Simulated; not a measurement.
# Molecular dynamics, with input and output: SiPH₇ (part 1 of 3)

System: SiPH₇.
Method: RKS PBE-D4/cc-pVDZ.

It belongs to a series of runs on one base structure; here: dynamics from the highest image of the converged band.

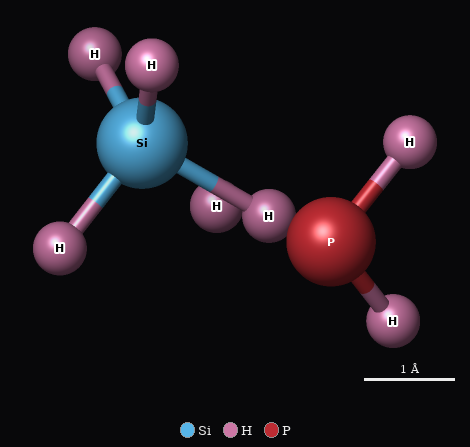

Fig. 1: The structure as given in the input (ball-and-stick view, seen at a tilt). Bond lengths as drawn: H–P 1.45 Å and H–Si 1.50 to 1.70 Å.

Input:
```yaml
crystal:
  periodic: [false, false, false]
  atoms:
    - { symbol: Si, position_ang: [-0.126505, 0.104109, -0.030683] }
    - { symbol: H, position_ang: [0.010801, -1.058571, 1.287388] }
    - { symbol: H, position_ang: [1.290263, 0.484659, 0.387601] }
    - { symbol: H, position_ang: [-0.694195, 1.440834, -0.503574] }
    - { symbol: H, position_ang: [-0.146093, -0.941864, -1.103897] }
    - { symbol: P, position_ang: [-2.698045, -0.144545, 0.639281] }
    - { symbol: H, position_ang: [-2.858317, -1.27809, 1.533946] }
    - { symbol: H, position_ang: [-2.603223, 0.789257, 1.740371] }
    - { symbol: H, position_ang: [-0.999086, -0.707889, 1.182869] }
basis:
  gaussian: { orbitals: cc-pVDZ }
hamiltonian:
  xc: pbe
  dispersion: d4
md:
  timestep: 0.5
  n_steps: 200
  ensemble: nve
  temperature: 300.0
  initial_velocities: maxwell_boltzmann
  seed: 11916
```

Machine: 1 thread of Arm Neoverse V1, 24 GiB of memory available, shared host.

Run as:
```bash
dft run input.yaml --threads 1 --pin off --max-ram 2048MiB --backend cpu --events-out ev --progress --plain --runs-dir out
```

The program's output:
```
Engine: dft, aarch64-unknown-linux-gnu
Functional definition: PBE
  parameter kappa = 0.804
  parameter beta = 0.06672455060314922
  exchange = pbe_x(kappa = kappa, mu = beta*pi^2/3)
  correlation = pbe_c(beta = beta)
906 factors; their error is unknown
mean field evaluation 1: about -17266.8346 eV, gradient 1.5e1 eV
mean field evaluation 2: about -17267.3608 eV, gradient 1.0e1 eV
mean field evaluation 4: about -17267.7537 eV, gradient 1.4e0 eV
mean field evaluation 8: about -17267.7409 eV, gradient 9.5e-2 eV
mean field evaluation 16: about -17267.7409 eV, gradient 2.5e-5 eV
mean field -17267.74088730 eV, -634.5777731130 hartree, gradient 2.5e-5 eV, S^2 0.000000; 0 other end points of the search recorded, 0 dependent functions left out
the calculation of the forces begins
reference -17267.74092288 eV, -634.5777744205 hartree; 18, 18 occupied and 53, 53 virtual orbitals, 906 factors
md step     0: t =     0.00 fs  T =   300.0 K  F+E_penalty+E_count = -17267.90306036 eV  E_kin = 0.271446 eV  conserved = -17267.63161436 eV  (24 SCF iters)
these checks for a lower state are left out or cut short: starts, cluster_reference, orbital_swaps, neighbouring_geometries, increment
906 factors; their error is unknown
mean field -17267.73466822 eV, -634.5775445660 hartree, gradient 2.2e-5 eV, S^2 0.000000; 0 other end points of the search recorded, 0 dependent functions left out
the calculation of the forces begins
reference -17267.73470378 eV, -634.5775458731 hartree; 18, 18 occupied and 53, 53 virtual orbitals, 906 factors
md step     1: t =     0.50 fs  T =   294.3 K  F+E_penalty+E_count = -17267.89790948 eV  E_kin = 0.266325 eV  conserved = -17267.63158467 eV  (27 SCF iters)
[... from here on the SCF iterations and repeated set-up lines of each step are left out, up to the last step ...]
md step     2: t =     1.00 fs  T =   278.2 K  F+E_penalty+E_count = -17267.88317223 eV  E_kin = 0.251709 eV  conserved = -17267.63146273 eV  (27 SCF iters)
md step     3: t =     1.50 fs  T =   253.8 K  F+E_penalty+E_count = -17267.86087071 eV  E_kin = 0.229609 eV  conserved = -17267.63126170 eV  (27 SCF iters)
md step     4: t =     2.00 fs  T =   224.6 K  F+E_penalty+E_count = -17267.83426500 eV  E_kin = 0.203253 eV  conserved = -17267.63101220 eV  (27 SCF iters)
md step     5: t =     2.50 fs  T =   195.2 K  F+E_penalty+E_count = -17267.80736337 eV  E_kin = 0.176606 eV  conserved = -17267.63075755 eV  (27 SCF iters)
md step     6: t =     3.00 fs  T =   169.8 K  F+E_penalty+E_count = -17267.78422923 eV  E_kin = 0.153682 eV  conserved = -17267.63054688 eV  (27 SCF iters)
md step     7: t =     3.50 fs  T =   152.3 K  F+E_penalty+E_count = -17267.76821119 eV  E_kin = 0.137789 eV  conserved = -17267.63042187 eV  (27 SCF iters)
md step     8: t =     4.00 fs  T =   144.7 K  F+E_penalty+E_count = -17267.76129972 eV  E_kin = 0.130897 eV  conserved = -17267.63040315 eV  (27 SCF iters)
md step     9: t =     4.50 fs  T =   147.4 K  F+E_penalty+E_count = -17267.76380984 eV  E_kin = 0.133326 eV  conserved = -17267.63048351 eV  (27 SCF iters)
md step    10: t =     5.00 fs  T =   159.0 K  F+E_penalty+E_count = -17267.77448970 eV  E_kin = 0.143858 eV  conserved = -17267.63063157 eV  (27 SCF iters)
md step    11: t =     5.50 fs  T =   177.1 K  F+E_penalty+E_count = -17267.79100239 eV  E_kin = 0.160199 eV  conserved = -17267.63080341 eV  (27 SCF iters)
md step    12: t =     6.00 fs  T =   198.5 K  F+E_penalty+E_count = -17267.81060668 eV  E_kin = 0.179650 eV  conserved = -17267.63095670 eV  (27 SCF iters)
md step    13: t =     6.50 fs  T =   220.8 K  F+E_penalty+E_count = -17267.83082491 eV  E_kin = 0.199764 eV  conserved = -17267.63106092 eV  (27 SCF iters)
md step    14: t =     7.00 fs  T =   241.9 K  F+E_penalty+E_count = -17267.84993613 eV  E_kin = 0.218832 eV  conserved = -17267.63110423 eV  (27 SCF iters)
md step    15: t =     7.50 fs  T =   260.9 K  F+E_penalty+E_count = -17267.86720331 eV  E_kin = 0.236110 eV  conserved = -17267.63109293 eV  (27 SCF iters)
md step    16: t =     8.00 fs  T =   278.2 K  F+E_penalty+E_count = -17267.88281365 eV  E_kin = 0.251758 eV  conserved = -17267.63105561 eV  (27 SCF iters)
md step    17: t =     8.50 fs  T =   294.5 K  F+E_penalty+E_count = -17267.89748834 eV  E_kin = 0.266435 eV  conserved = -17267.63105361 eV  (25 SCF iters)
md step    18: t =     9.00 fs  T =   310.0 K  F+E_penalty+E_count = -17267.91166157 eV  E_kin = 0.280500 eV  conserved = -17267.63116181 eV  (27 SCF iters)
md step    19: t =     9.50 fs  T =   325.1 K  F+E_penalty+E_count = -17267.92513530 eV  E_kin = 0.294176 eV  conserved = -17267.63095903 eV  (25 SCF iters)
md step    20: t =    10.00 fs  T =   342.9 K  F+E_penalty+E_count = -17267.94100607 eV  E_kin = 0.310260 eV  conserved = -17267.63074631 eV  (25 SCF iters)
md step    21: t =    10.50 fs  T =   366.0 K  F+E_penalty+E_count = -17267.96208483 eV  E_kin = 0.331195 eV  conserved = -17267.63088943 eV  (25 SCF iters, 3 dispersion substeps)
md step    22: t =    11.00 fs  T =   393.3 K  F+E_penalty+E_count = -17267.98676407 eV  E_kin = 0.355877 eV  conserved = -17267.63088711 eV  (25 SCF iters, 3 dispersion substeps)
md step    23: t =    11.50 fs  T =   426.5 K  F+E_penalty+E_count = -17268.01643690 eV  E_kin = 0.385900 eV  conserved = -17267.63053679 eV  (25 SCF iters, 3 dispersion substeps)
md step    24: t =    12.00 fs  T =   473.5 K  F+E_penalty+E_count = -17268.05825345 eV  E_kin = 0.428390 eV  conserved = -17267.62986327 eV  (25 SCF iters, 3 dispersion substeps)
md step    25: t =    12.50 fs  T =   546.1 K  F+E_penalty+E_count = -17268.12349898 eV  E_kin = 0.494150 eV  conserved = -17267.62934894 eV  (25 SCF iters, 3 dispersion substeps)
md step    26: t =    13.00 fs  T =   652.5 K  F+E_penalty+E_count = -17268.22006081 eV  E_kin = 0.590434 eV  conserved = -17267.62962652 eV  (26 SCF iters, 3 dispersion substeps)
md step    27: t =    13.50 fs  T =   787.8 K  F+E_penalty+E_count = -17268.34354439 eV  E_kin = 0.712819 eV  conserved = -17267.63072577 eV  (26 SCF iters, 3 dispersion substeps)
md step    28: t =    14.00 fs  T =   934.1 K  F+E_penalty+E_count = -17268.47711392 eV  E_kin = 0.845157 eV  conserved = -17267.63195711 eV  (26 SCF iters, 3 dispersion substeps)
md step    29: t =    14.50 fs  T =  1070.8 K  F+E_penalty+E_count = -17268.60151887 eV  E_kin = 0.968877 eV  conserved = -17267.63264172 eV  (26 SCF iters, 3 dispersion substeps)
md step    30: t =    15.00 fs  T =  1185.7 K  F+E_penalty+E_count = -17268.70544297 eV  E_kin = 1.072813 eV  conserved = -17267.63262996 eV  (26 SCF iters, 3 dispersion substeps)
md step    31: t =    15.50 fs  T =  1278.0 K  F+E_penalty+E_count = -17268.78854177 eV  E_kin = 1.156365 eV  conserved = -17267.63217698 eV  (26 SCF iters, 3 dispersion substeps)
md step    32: t =    16.00 fs  T =  1355.0 K  F+E_penalty+E_count = -17268.85765400 eV  E_kin = 1.226050 eV  conserved = -17267.63160438 eV  (26 SCF iters, 3 dispersion substeps)
md step    33: t =    16.50 fs  T =  1425.7 K  F+E_penalty+E_count = -17268.92105974 eV  E_kin = 1.290005 eV  conserved = -17267.63105517 eV  (26 SCF iters, 3 dispersion substeps)
md step    34: t =    17.00 fs  T =  1498.4 K  F+E_penalty+E_count = -17268.98636896 eV  E_kin = 1.355747 eV  conserved = -17267.63062222 eV  (26 SCF iters, 3 dispersion substeps)
md step    35: t =    17.50 fs  T =  1579.2 K  F+E_penalty+E_count = -17269.05929191 eV  E_kin = 1.428925 eV  conserved = -17267.63036722 eV  (26 SCF iters, 3 dispersion substeps)
md step    36: t =    18.00 fs  T =  1671.8 K  F+E_penalty+E_count = -17269.14306424 eV  E_kin = 1.512706 eV  conserved = -17267.63035873 eV  (25 SCF iters, 3 dispersion substeps)
md step    37: t =    18.50 fs  T =  1776.7 K  F+E_penalty+E_count = -17269.23821868 eV  E_kin = 1.607604 eV  conserved = -17267.63061437 eV  (24 SCF iters, 3 dispersion substeps)
md step    38: t =    19.00 fs  T =  1891.5 K  F+E_penalty+E_count = -17269.34271597 eV  E_kin = 1.711433 eV  conserved = -17267.63128300 eV  (24 SCF iters, 3 dispersion substeps)
md step    39: t =    19.50 fs  T =  2006.0 K  F+E_penalty+E_count = -17269.44737151 eV  E_kin = 1.815045 eV  conserved = -17267.63232699 eV  (25 SCF iters, 3 dispersion substeps)
md step    40: t =    20.00 fs  T =  2103.4 K  F+E_penalty+E_count = -17269.53631566 eV  E_kin = 1.903207 eV  conserved = -17267.63310896 eV  (25 SCF iters, 3 dispersion substeps)
md step    41: t =    20.50 fs  T =  2173.0 K  F+E_penalty+E_count = -17269.59899267 eV  E_kin = 1.966187 eV  conserved = -17267.63280542 eV  (24 SCF iters, 3 dispersion substeps)
md step    42: t =    21.00 fs  T =  2222.4 K  F+E_penalty+E_count = -17269.64210354 eV  E_kin = 2.010829 eV  conserved = -17267.63127450 eV  (24 SCF iters, 3 dispersion substeps)
md step    43: t =    21.50 fs  T =  2276.3 K  F+E_penalty+E_count = -17269.68954175 eV  E_kin = 2.059629 eV  conserved = -17267.62991314 eV  (25 SCF iters, 3 dispersion substeps)
md step    44: t =    22.00 fs  T =  2354.9 K  F+E_penalty+E_count = -17269.76122200 eV  E_kin = 2.130803 eV  conserved = -17267.63041912 eV  (24 SCF iters, 3 dispersion substeps)
md step    45: t =    22.50 fs  T =  2450.5 K  F+E_penalty+E_count = -17269.84961163 eV  E_kin = 2.217278 eV  conserved = -17267.63233402 eV  (25 SCF iters, 3 dispersion substeps)
md step    46: t =    23.00 fs  T =  2533.5 K  F+E_penalty+E_count = -17269.92608053 eV  E_kin = 2.292366 eV  conserved = -17267.63371469 eV  (25 SCF iters, 3 dispersion substeps)
md step    47: t =    23.50 fs  T =  2580.4 K  F+E_penalty+E_count = -17269.96845914 eV  E_kin = 2.334809 eV  conserved = -17267.63365062 eV  (26 SCF iters, 3 dispersion substeps)
md step    48: t =    24.00 fs  T =  2589.8 K  F+E_penalty+E_count = -17269.97592592 eV  E_kin = 2.343312 eV  conserved = -17267.63261373 eV  (27 SCF iters, 3 dispersion substeps)
md step    49: t =    24.50 fs  T =  2577.6 K  F+E_penalty+E_count = -17269.96367202 eV  E_kin = 2.332247 eV  conserved = -17267.63142503 eV  (26 SCF iters, 3 dispersion substeps)
md step    50: t =    25.00 fs  T =  2563.3 K  F+E_penalty+E_count = -17269.94988759 eV  E_kin = 2.319307 eV  conserved = -17267.63058024 eV  (26 SCF iters, 3 dispersion substeps)
md step    51: t =    25.50 fs  T =  2560.3 K  F+E_penalty+E_count = -17269.94676158 eV  E_kin = 2.316651 eV  conserved = -17267.63011038 eV  (25 SCF iters, 3 dispersion substeps)
md step    52: t =    26.00 fs  T =  2576.0 K  F+E_penalty+E_count = -17269.96084542 eV  E_kin = 2.330814 eV  conserved = -17267.63003119 eV  (25 SCF iters, 3 dispersion substeps)
md step    53: t =    26.50 fs  T =  2611.9 K  F+E_penalty+E_count = -17269.99363080 eV  E_kin = 2.363267 eV  conserved = -17267.63036345 eV  (25 SCF iters, 3 dispersion substeps)
md step    54: t =    27.00 fs  T =  2663.4 K  F+E_penalty+E_count = -17270.04106029 eV  E_kin = 2.409926 eV  conserved = -17267.63113423 eV  (24 SCF iters, 3 dispersion substeps)
md step    55: t =    27.50 fs  T =  2718.6 K  F+E_penalty+E_count = -17270.09210295 eV  E_kin = 2.459816 eV  conserved = -17267.63228685 eV  (24 SCF iters, 3 dispersion substeps)
md step    56: t =    28.00 fs  T =  2758.5 K  F+E_penalty+E_count = -17270.12921404 eV  E_kin = 2.495946 eV  conserved = -17267.63326781 eV  (24 SCF iters, 3 dispersion substeps)
md step    57: t =    28.50 fs  T =  2768.7 K  F+E_penalty+E_count = -17270.13840824 eV  E_kin = 2.505184 eV  conserved = -17267.63322401 eV  (23 SCF iters, 3 dispersion substeps)
md step    58: t =    29.00 fs  T =  2752.6 K  F+E_penalty+E_count = -17270.12236298 eV  E_kin = 2.490613 eV  conserved = -17267.63174997 eV  (24 SCF iters, 3 dispersion substeps)
md step    59: t =    29.50 fs  T =  2734.9 K  F+E_penalty+E_count = -17270.10451015 eV  E_kin = 2.474549 eV  conserved = -17267.62996132 eV  (25 SCF iters, 3 dispersion substeps)
md step    60: t =    30.00 fs  T =  2742.5 K  F+E_penalty+E_count = -17270.11130348 eV  E_kin = 2.481431 eV  conserved = -17267.62987285 eV  (26 SCF iters, 3 dispersion substeps)
md step    61: t =    30.50 fs  T =  2776.5 K  F+E_penalty+E_count = -17270.14391134 eV  E_kin = 2.512238 eV  conserved = -17267.63167367 eV  (25 SCF iters, 3 dispersion substeps)
md step    62: t =    31.00 fs  T =  2809.7 K  F+E_penalty+E_count = -17270.17565405 eV  E_kin = 2.542228 eV  conserved = -17267.63342568 eV  (25 SCF iters, 3 dispersion substeps)
md step    63: t =    31.50 fs  T =  2813.0 K  F+E_penalty+E_count = -17270.17904398 eV  E_kin = 2.545281 eV  conserved = -17267.63376260 eV  (24 SCF iters, 3 dispersion substeps)
md step    64: t =    32.00 fs  T =  2778.4 K  F+E_penalty+E_count = -17270.14684026 eV  E_kin = 2.513932 eV  conserved = -17267.63290799 eV  (25 SCF iters, 3 dispersion substeps)
md step    65: t =    32.50 fs  T =  2717.7 K  F+E_penalty+E_count = -17270.09070606 eV  E_kin = 2.459023 eV  conserved = -17267.63168274 eV  (25 SCF iters, 3 dispersion substeps)
md step    66: t =    33.00 fs  T =  2650.7 K  F+E_penalty+E_count = -17270.02907818 eV  E_kin = 2.398399 eV  conserved = -17267.63067900 eV  (26 SCF iters, 3 dispersion substeps)
md step    67: t =    33.50 fs  T =  2593.8 K  F+E_penalty+E_count = -17269.97694830 eV  E_kin = 2.346884 eV  conserved = -17267.63006450 eV  (26 SCF iters, 3 dispersion substeps)
md step    68: t =    34.00 fs  T =  2556.8 K  F+E_penalty+E_count = -17269.94333516 eV  E_kin = 2.313445 eV  conserved = -17267.62989053 eV  (25 SCF iters, 3 dispersion substeps)
md step    69: t =    34.50 fs  T =  2542.8 K  F+E_penalty+E_count = -17269.93100889 eV  E_kin = 2.300807 eV  conserved = -17267.63020181 eV  (25 SCF iters, 3 dispersion substeps)
md step    70: t =    35.00 fs  T =  2547.1 K  F+E_penalty+E_count = -17269.93566882 eV  E_kin = 2.304657 eV  conserved = -17267.63101145 eV  (26 SCF iters, 3 dispersion substeps)
md step    71: t =    35.50 fs  T =  2556.3 K  F+E_penalty+E_count = -17269.94522141 eV  E_kin = 2.313033 eV  conserved = -17267.63218850 eV  (25 SCF iters, 3 dispersion substeps)
md step    72: t =    36.00 fs  T =  2551.6 K  F+E_penalty+E_count = -17269.94188083 eV  E_kin = 2.308720 eV  conserved = -17267.63316050 eV  (25 SCF iters, 3 dispersion substeps)
md step    73: t =    36.50 fs  T =  2518.8 K  F+E_penalty+E_count = -17269.91212800 eV  E_kin = 2.279062 eV  conserved = -17267.63306567 eV  (25 SCF iters, 3 dispersion substeps)
md step    74: t =    37.00 fs  T =  2462.4 K  F+E_penalty+E_count = -17269.85957295 eV  E_kin = 2.228047 eV  conserved = -17267.63152609 eV  (26 SCF iters, 3 dispersion substeps)
md step    75: t =    37.50 fs  T =  2408.1 K  F+E_penalty+E_count = -17269.80863487 eV  E_kin = 2.178902 eV  conserved = -17267.62973270 eV  (26 SCF iters, 3 dispersion substeps)
md step    76: t =    38.00 fs  T =  2383.0 K  F+E_penalty+E_count = -17269.78585528 eV  E_kin = 2.156165 eV  conserved = -17267.62969015 eV  (23 SCF iters, 3 dispersion substeps)
md step    77: t =    38.50 fs  T =  2387.6 K  F+E_penalty+E_count = -17269.79182917 eV  E_kin = 2.160372 eV  conserved = -17267.63145685 eV  (24 SCF iters, 3 dispersion substeps)
md step    78: t =    39.00 fs  T =  2395.4 K  F+E_penalty+E_count = -17269.80041424 eV  E_kin = 2.167361 eV  conserved = -17267.63305297 eV  (26 SCF iters, 3 dispersion substeps)
md step    79: t =    39.50 fs  T =  2379.7 K  F+E_penalty+E_count = -17269.78638414 eV  E_kin = 2.153169 eV  conserved = -17267.63321470 eV  (26 SCF iters, 3 dispersion substeps)
md step    80: t =    40.00 fs  T =  2335.1 K  F+E_penalty+E_count = -17269.74507021 eV  E_kin = 2.112806 eV  conserved = -17267.63226380 eV  (26 SCF iters, 3 dispersion substeps)
md step    81: t =    40.50 fs  T =  2275.0 K  F+E_penalty+E_count = -17269.68949002 eV  E_kin = 2.058449 eV  conserved = -17267.63104149 eV  (26 SCF iters, 3 dispersion substeps)
md step    82: t =    41.00 fs  T =  2219.1 K  F+E_penalty+E_count = -17269.63797290 eV  E_kin = 2.007855 eV  conserved = -17267.63011765 eV  (25 SCF iters, 3 dispersion substeps)
md step    83: t =    41.50 fs  T =  2182.7 K  F+E_penalty+E_count = -17269.60460298 eV  E_kin = 1.974935 eV  conserved = -17267.62966813 eV  (24 SCF iters, 3 dispersion substeps)
md step    84: t =    42.00 fs  T =  2173.4 K  F+E_penalty+E_count = -17269.59624612 eV  E_kin = 1.966529 eV  conserved = -17267.62971758 eV  (25 SCF iters, 3 dispersion substeps)
md step    85: t =    42.50 fs  T =  2190.5 K  F+E_penalty+E_count = -17269.61224069 eV  E_kin = 1.981983 eV  conserved = -17267.63025731 eV  (25 SCF iters, 3 dispersion substeps)
md step    86: t =    43.00 fs  T =  2225.0 K  F+E_penalty+E_count = -17269.64444866 eV  E_kin = 2.013209 eV  conserved = -17267.63123962 eV  (25 SCF iters, 3 dispersion substeps)
md step    87: t =    43.50 fs  T =  2260.6 K  F+E_penalty+E_count = -17269.67788394 eV  E_kin = 2.045463 eV  conserved = -17267.63242138 eV  (25 SCF iters, 3 dispersion substeps)
md step    88: t =    44.00 fs  T =  2278.7 K  F+E_penalty+E_count = -17269.69499855 eV  E_kin = 2.061828 eV  conserved = -17267.63317085 eV  (25 SCF iters, 3 dispersion substeps)
md step    89: t =    44.50 fs  T =  2269.4 K  F+E_penalty+E_count = -17269.68611009 eV  E_kin = 2.053429 eV  conserved = -17267.63268070 eV  (24 SCF iters, 3 dispersion substeps)
```

Cost: the PBE-D4/cc-pVDZ dynamics run behind this (9 atoms in its input) took 5.2 min of wall time on one thread of Arm Neoverse V1. The machine was shared with other jobs. The program was a development build.
